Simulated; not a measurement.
# As$_{15}$C$_{11}$: molecular dynamics (part 2 of 2)

The same run, continued: As$_{15}$C$_{11}$ (disordered cell, 26 atoms in the cell); DFT PBE, scalar-relativistic, plane waves, PAW, no spin polarisation; cutoff 320 eV, 1×1×1 k-mesh, Fermi–Dirac smearing of 0.3447 eV. It belongs to a series of runs on one base structure; here: Langevin dynamics at 4000 K from a random packing.

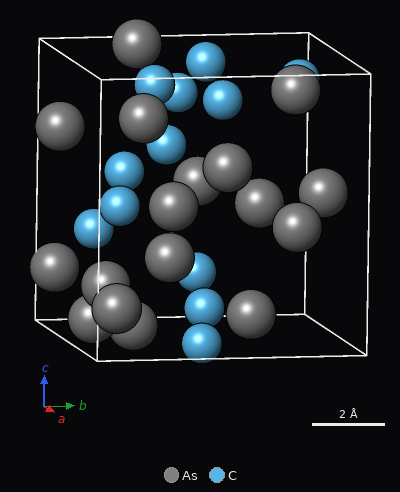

The geometry at step 16 of the log (spheres-only view of the cell of the calculation, seen slightly off an axis).

File md.tsv, continued
```
6	12.000000	-7.5557319440e4	1.6855830140e1	nan	5015.4817	5	3.9839848546e0	3.0429291117e0	nan	nan	nan	nan	nan	nan	nan	nan	nan	nan	nan	nan	nan	nan	nan	0.0000000000e0
7	14.000000	-7.5558675339e4	1.7866803223e1	nan	5316.2985	5	4.7082066815e0	3.0298831871e0	nan	nan	nan	nan	nan	nan	nan	nan	nan	nan	nan	nan	nan	nan	nan	0.0000000000e0
8	16.000000	-7.5560695834e4	1.9587108603e1	nan	5828.1784	6	5.0965955285e0	3.0180966103e0	nan	nan	nan	nan	nan	nan	nan	nan	nan	nan	nan	nan	nan	nan	nan	0.0000000000e0
9	18.000000	-7.5561926931e4	1.8231812629e1	nan	5424.9077	5	5.6927651782e0	3.0388880938e0	nan	nan	nan	nan	nan	nan	nan	nan	nan	nan	nan	nan	nan	nan	nan	0.0000000000e0
10	20.000000	-7.5561688480e4	1.7208231784e1	nan	5120.3394	6	7.7486279445e0	3.0739725621e0	nan	nan	nan	nan	nan	nan	nan	nan	nan	nan	nan	nan	nan	nan	nan	0.0000000000e0
11	22.000000	-7.5560931270e4	1.8537148607e1	nan	5515.7609	5	1.0492597244e1	3.1012243389e0	nan	nan	nan	nan	nan	nan	nan	nan	nan	nan	nan	nan	nan	nan	nan	0.0000000000e0
12	24.000000	-7.5561481631e4	2.0210201291e1	nan	6013.5807	6	1.1788391544e1	3.1283628781e0	nan	nan	nan	nan	nan	nan	nan	nan	nan	nan	nan	nan	nan	nan	nan	0.0000000000e0
13	26.000000	-7.5562153213e4	1.7804314422e1	nan	5297.7049	6	1.1354661276e1	3.1392377053e0	nan	nan	nan	nan	nan	nan	nan	nan	nan	nan	nan	nan	nan	nan	nan	0.0000000000e0
14	28.000000	-7.5562451821e4	1.6663353885e1	nan	4958.2101	6	1.1193378152e1	3.1652685688e0	nan	nan	nan	nan	nan	nan	nan	nan	nan	nan	nan	nan	nan	nan	nan	0.0000000000e0
15	30.000000	-7.5561272757e4	1.6074283081e1	nan	4782.9310	5	1.1772405475e1	3.1603035649e0	nan	nan	nan	nan	nan	nan	nan	nan	nan	nan	nan	nan	nan	nan	nan	0.0000000000e0
16	32.000000	-7.5561280189e4	1.5825344473e1	nan	4708.8589	5	1.1081555288e1	3.1403733486e0	nan	nan	nan	nan	nan	nan	nan	nan	nan	nan	nan	nan	nan	nan	nan	0.0000000000e0
17	34.000000	-7.5562451969e4	1.7146407155e1	nan	5101.9434	6	9.7780806288e0	3.1142368516e0	nan	nan	nan	nan	nan	nan	nan	nan	nan	nan	nan	nan	nan	nan	nan	0.0000000000e0
18	36.000000	-7.5563163034e4	1.8556394586e1	nan	5521.4876	5	9.2766776898e0	3.0950527281e0	nan	nan	nan	nan	nan	nan	nan	nan	nan	nan	nan	nan	nan	nan	nan	0.0000000000e0
19	38.000000	-7.5563813512e4	1.7702673953e1	nan	5267.4616	6	8.9465049446e0	3.1134273120e0	nan	nan	nan	nan	nan	nan	nan	nan	nan	nan	nan	nan	nan	nan	nan	0.0000000000e0
20	40.000000	-7.5564159115e4	1.9077939484e1	nan	5676.6742	6	9.9459292200e0	3.1614876541e0	nan	nan	nan	nan	nan	nan	nan	nan	nan	nan	nan	nan	nan	nan	nan	0.0000000000e0
21	42.000000	-7.5563588160e4	1.8396650195e1	nan	5473.9554	4	1.1393264987e1	3.2147812638e0	nan	nan	nan	nan	nan	nan	nan	nan	nan	nan	nan	nan	nan	nan	nan	0.0000000000e0
22	44.000000	-7.5562583807e4	1.5577593831e1	nan	4635.1403	5	1.2142499659e1	3.2325552634e0	nan	nan	nan	nan	nan	nan	nan	nan	nan	nan	nan	nan	nan	nan	nan	0.0000000000e0
23	46.000000	-7.5562358882e4	1.4761096798e1	nan	4392.1901	6	1.1965085496e1	3.2167368936e0	nan	nan	nan	nan	nan	nan	nan	nan	nan	nan	nan	nan	nan	nan	nan	0.0000000000e0
24	48.000000	-7.5562279893e4	1.3769441375e1	nan	4097.1213	6	1.1121121893e1	3.1850781383e0	nan	nan	nan	nan	nan	nan	nan	nan	nan	nan	nan	nan	nan	nan	nan	0.0000000000e0
```

Trajectory as extended XYZ (Å, eV, eV/Å), 4 of the 25 frames kept, from step=0 to step=24
```
26
Lattice="7.2673 0.0813 0.2219 0.0813 7.6865 -0.0542 0.2219 -0.0542 8.0282" Properties=species:S:1:pos:R:3:forces:R:3 step=0 time_fs=0.0 energy=-75553.12474 temperature=3846.2 pressure_GPa=1.17
As    5.3977    6.3579    3.2418    1.1706  -1.2482   0.3268
As    3.3493    7.4271    3.8251   -1.3012   1.3073   1.1045
As    0.7989    6.3256    3.6445   -0.6395  -0.9373  -0.4107
As    2.6238    1.1541    0.5909    0.3052  -1.0483  -0.8101
As    5.3642    5.2814    0.8881    0.6546  -1.0024   1.1487
As    7.1788    0.5788    1.7530    1.3623  -0.5809   0.7794
As    6.2442    1.6970    6.8185   -1.0078  -0.7679   0.2413
As    1.9207    3.4747    2.1722    0.0487   1.0310  -0.5584
As    1.3505    0.0802    5.7065    0.6774  -0.5252   2.0537
As    4.7843    0.9258    2.1264    0.0135   1.5152   0.2123
As    7.0896    2.1832    4.3502    0.2715  -0.2849   0.3481
As    2.8158    4.1467    4.3468   -0.4017   0.0849   2.6777
As    4.2598    6.4886    7.3813   -2.1379   0.9190  -0.5153
As    5.2102    3.9945    5.4146   -0.1612   0.3682  -0.1643
As    0.4131    2.6179    0.2989    0.1744   1.3890  -0.6949
C     1.8533    1.9939    5.4601   -0.5838   1.6697  -0.5934
C     1.5619    5.5039    5.4576   -0.0480  -3.3936   0.5132
C     5.4063    0.5160    5.2164   -1.2343   3.5207  -2.1751
C     4.4943    1.7084    4.3658    2.1688  -2.9113   1.4503
C     4.2262    1.8726    7.0487    0.4164   0.5969   0.4310
C     0.2730    4.5034    1.7741    0.9731  -1.2252   0.2453
C     4.4624    3.4765    1.0994    0.9676   0.7284  -2.5597
C     1.5953    4.1574    6.9187    0.0017   1.0946  -2.4003
C     5.3705    3.5809    7.3696   -2.3423  -2.2929   1.3528
C     2.0683    6.9039    7.6829    1.7204   1.3347  -0.5403
C     2.0901    0.8271    2.7681   -1.0684   0.6595  -1.4635
26
Lattice="7.2673 0.0813 0.2219 0.0813 7.6865 -0.0542 0.2219 -0.0542 8.0282" Properties=species:S:1:pos:R:3:forces:R:3 step=8 time_fs=16.0 energy=-75560.69583 temperature=5828.2 pressure_GPa=5.10
As    5.3107    6.3337    3.2702    1.5606  -0.9217   0.8269
As    3.3201    7.3998    3.9390   -1.6155   2.1449  -0.0790
As    0.6941    6.2469    3.4466   -0.3040  -0.8367  -0.7618
As    2.6964    1.0967    0.5693    0.6991  -0.6723  -1.7228
As    5.2138    5.1833    0.9719   -0.8400  -1.2151   0.1305
As    7.2243    0.5616    1.8062    1.9639  -0.6396   0.0470
As    6.2718    1.6631    6.9147    0.0463  -1.5460  -0.4138
As    1.9726    3.4002    2.0693    3.7025  -1.3590   1.4895
As    1.4192    0.1571    5.7680   -0.2584   0.6506  -0.2624
As    4.7363    0.9231    1.9503   -0.2962   0.3512   0.6103
As    7.1263    2.1885    4.4037    0.8588   0.5340   0.4173
As    2.8274    4.0772    4.3379   -0.0674  -0.6289   1.8071
As    4.2515    6.4064    7.2669   -1.2670   0.7696  -0.6452
As    5.4063    4.0862    5.3615   -0.8188   0.9430   0.0812
As    0.5456    2.6111    0.1325   -0.3676   2.1923  -0.6184
C     1.6213    2.5443    5.5487   -0.4488   3.3020   0.1706
C     1.2013    5.2036    5.9559    1.0383  -2.3169   1.7298
C     5.3949    0.9092    4.7108    3.8700  -1.5634  -0.7715
C     4.3348    1.5833    4.7686   -3.4155   0.9107  -0.4247
C     4.4942    2.2584    7.2681    0.4984   1.6981   1.7163
C     0.6594    4.4370    1.6122   -2.8331   1.8439  -0.4302
C     3.7903    3.7489    1.1898    1.9840   0.4269  -0.3132
C     1.4178    3.9324    6.5785   -0.8638  -0.9990  -2.8437
C     5.1963    3.4829    7.7262   -3.6210  -2.0812  -0.1623
C     1.8487    6.9099    7.2822    1.6791  -1.0697   0.6552
C     1.3997    1.2353    2.8911   -0.8837   0.0820  -0.2326
26
Lattice="7.2673 0.0813 0.2219 0.0813 7.6865 -0.0542 0.2219 -0.0542 8.0282" Properties=species:S:1:pos:R:3:forces:R:3 step=16 time_fs=32.0 energy=-75561.28019 temperature=4708.9 pressure_GPa=11.08
As    5.3072    6.2060    3.4577    1.2102  -0.4670   0.6453
As    3.2424    7.4230    4.0035    0.0192   1.5933  -0.1618
As    0.6551    6.2144    3.2555   -0.4338  -0.3792  -0.7806
As    2.7912    0.9913    0.5487   -0.0604  -0.0798  -2.1261
As    5.1049    4.9706    0.9906    3.7201   4.9322   2.1254
As    7.2838    0.6120    1.7040   -0.6792  -3.0550  -1.9562
As    6.3102    1.5290    6.8793   -1.6445  -0.5739   0.6227
As    2.1272    3.3152    2.0760   -0.7709   0.0280  -0.0250
As    1.4000    0.3021    5.7539   -0.1006  -0.0997  -0.5242
As    4.7126    0.8969    1.8546    1.0020  -0.0007   1.6220
As    7.1287    2.2314    4.5160    1.5596   1.4531  -1.0983
As    2.8008    3.9350    4.3577    6.2815   3.0513  -3.3824
As    4.2202    6.3610    7.1440   -1.0228   1.0291  -0.8423
As    5.5788    4.1336    5.2676   -0.6185   1.0003  -0.2875
As    0.6942    2.6347   -0.0990   -1.0201  -0.4255   2.0439
C     1.5104    3.3266    5.1605   -6.1211  -2.7234   5.1487
C     0.9958    5.0392    6.2791    0.1892  -1.0737   0.3871
C     5.7351    1.0250    4.2994   -5.8327   0.2429   1.7224
C     4.3083    1.4744    4.9971    3.6489  -1.8042  -2.2901
C     4.6031    2.2319    7.4886   -0.5109   1.3149   1.0239
C     0.6268    4.4385    1.3468    0.5362  -0.5013   0.5732
C     3.4965    4.0101    0.8853  -11.7267   3.4414  12.9703
C     1.2274    3.6948    6.5762    0.8136   3.2075  -4.6224
C     4.4532    3.7259    8.0632    7.6969 -11.2652 -15.0987
C     2.1619    6.9528    7.0369    2.2132  -1.6482   1.4322
C     0.8547    1.4346    2.7111    1.6519   2.8030   2.8772
26
Lattice="7.2673 0.0813 0.2219 0.0813 7.6865 -0.0542 0.2219 -0.0542 8.0282" Properties=species:S:1:pos:R:3:forces:R:3 step=24 time_fs=48.0 energy=-75562.27989 temperature=4097.1 pressure_GPa=11.12
As    5.3678    6.0473    3.5848    0.6489   0.1037  -1.1269
As    3.1813    7.4844    4.0716    0.6893   0.6440  -0.3581
As    0.7752    6.2922    3.1686   -0.7572  -0.1838  -0.3709
As    2.8986    0.9072    0.5181   -6.2662  -6.0245   2.2318
As    5.0634    4.7575    0.9873   -0.5299   0.0951   0.0114
As    7.3477    0.7280    1.5698    0.5742  -0.7453   1.7111
As    6.1127    1.4599    6.9303   -0.7362  -0.3782   0.2103
As    2.1651    3.2383    2.1485   -1.3804  -0.3580   0.6513
As    1.3317    0.3219    5.7607   -0.1433  -1.4489   0.8251
As    4.6748    0.8253    1.9318    2.1561  -0.3576   2.2416
As    7.0825    2.2068    4.6211    0.2437  -0.2173  -1.4859
As    2.8362    3.8571    4.3183   -0.5839   0.4323   0.7457
As    4.1752    6.3380    6.8943   12.2372  -1.6702  -0.2140
As    5.6876    4.2816    5.1443   -0.3388  -0.0257   1.1201
As    0.8168    2.6376   -0.1815   -0.9663   1.2059  -0.5229
C     0.9856    3.4865    5.0594    3.2533   1.6268   1.2239
C     0.5903    5.1058    6.4550   -0.1509   0.3242   0.2763
C     5.5362    0.9624    4.0499    0.8879   0.2277  -1.0684
C     4.4939    1.2729    4.7431   -2.2056  -0.6566   1.3800
C     4.1216    1.9714    7.8782    5.7064  -0.0054  -4.4706
C     0.5165    4.2156    1.2948    0.7678  -0.5235   0.2054
C     3.0635    4.3886    0.9615    2.7635  -1.8098  -2.6302
C     1.2801    3.9484    6.4235   -1.6906  -1.1507  -1.1691
C     4.1190    3.2057    7.9142   -0.9497   9.0678   2.3666
C     2.6414    6.4785    6.8789  -12.5019   2.5973  -1.1942
C     0.7868    1.9393    2.7061   -0.7295  -0.7694  -0.5896
```

This output came from the following input.

The input
```yaml
crystal:
  lattice:
    - [7.267348, 0.081347, 0.221867]
    - [0.081347, 7.68651, -0.054249]
    - [0.221867, -0.054249, 8.028222]
  atoms:
    - { symbol: As, position: [0.7216371494, 0.8222631301, 0.389407447] }
    - { symbol: As, position: [0.4356854194, 0.9649593215, 0.4709345519] }
    - { symbol: As, position: [0.0867368425, 0.8252595034, 0.4571410817] }
    - { symbol: As, position: [0.357426579, 0.1468260115, 0.0647143107] }
    - { symbol: As, position: [0.7276009466, 0.6800652084, 0.0951136066] }
    - { symbol: As, position: [0.9812198844, 0.0662697265, 0.1916868697] }
    - { symbol: As, position: [0.8314996902, 0.2178156298, 0.8278033745] }
    - { symbol: As, position: [0.2510982789, 0.451275689, 0.2666795309] }
    - { symbol: As, position: [0.1641177319, 0.0136759884, 0.7063634172] }
    - { symbol: As, position: [0.6494750811, 0.1153201521, 0.2476976364] }
    - { symbol: As, position: [0.9566360106, 0.2775591135, 0.5173077061] }
    - { symbol: As, position: [0.3650836593, 0.539387961, 0.5349994784] }
    - { symbol: As, position: [0.5489218775, 0.8447669114, 0.9099572165] }
    - { symbol: As, position: [0.6910306443, 0.5170191958, 0.6588429615] }
    - { symbol: As, position: [0.0518759344, 0.3403075463, 0.0381032251] }
    - { symbol: C, position: [0.2314601141, 0.2617242366, 0.6754841477] }
    - { symbol: C, position: [0.1861312326, 0.7188747629, 0.6795117833] }
    - { symbol: C, position: [0.7239663778, 0.0639192772, 0.6301790783] }
    - { symbol: C, position: [0.5998180191, 0.2196420044, 0.5287178869] }
    - { symbol: C, position: [0.5524114503, 0.2438707016, 0.8643755503] }
    - { symbol: C, position: [0.0241474036, 0.5872044243, 0.2242875043] }
    - { symbol: C, position: [0.6052648578, 0.4467448204, 0.1232363682] }
    - { symbol: C, position: [0.1871448389, 0.5449602065, 0.8603132607] }
    - { symbol: C, position: [0.7062675462, 0.4647548904, 0.9015810225] }
    - { symbol: C, position: [0.2453101029, 0.9023422241, 0.9563047452] }
    - { symbol: C, position: [0.2760922408, 0.1070686533, 0.3378954823] }
  symmetry: { detect: false }
basis:
  ecutwfc: 320
  xc_grid: 1
kpoints:
  mp_grid: { grid: [1, 1, 1], shift: [0.25, 0.25, 0.25] }
hamiltonian:
  xc: pbe
scf:
  occupations: { method: fermi_dirac, width: 0.3447 }
  lower_state_search: "off"
  convergence: { dr2_threshold: 1.0e-05 }
output:
  forces: true
  stress: true
md:
  timestep: 2.0
  n_steps: 24
  ensemble: nvt_langevin
  friction: 0.03
  temperature: 4000.0
  initial_velocities: maxwell_boltzmann
  seed: 36077
```

Launch command:
```bash
dft run input.yaml --threads 2 --pin off --max-ram 5120MiB --backend cpu --events-out ev --progress --plain --runs-dir out
```

Results in brief

```csv
quantity,value
outcome,finished
mean temperature over the second half,5071 K
trajectory,"24 steps, 48 fs"
ensemble,nvt_langevin
temperature in the input,4000.0 K
time step,2.0 fs
electrons treated,269
potential energy (free energy of the electrons) (last step),−75562.2799 eV
Fermi energy (last step),8.510 eV
pressure (without the kinetic term) (last step),7.84 GPa
largest force (length of the vector) (last step),12.825 eV/Å
hardware,"2 threads of Arm Neoverse N1, 24 GiB of memory available, shared host"
wall time,2.7 min (CPU time 5.3 min)
peak memory,0.59 GiB
```

Remarks

The k-point mesh is coarse (a preliminary or cheap run), so energies and forces are approximate. The program warns: the cutoff is below the recommended one; the SCF threshold is loose for the printed forces; the SCF threshold is looser than advised for the printed stress. So short a trajectory is not equilibrated. The logged temperature at the start can lie below the typed one, since it is counted over all degrees of freedom.
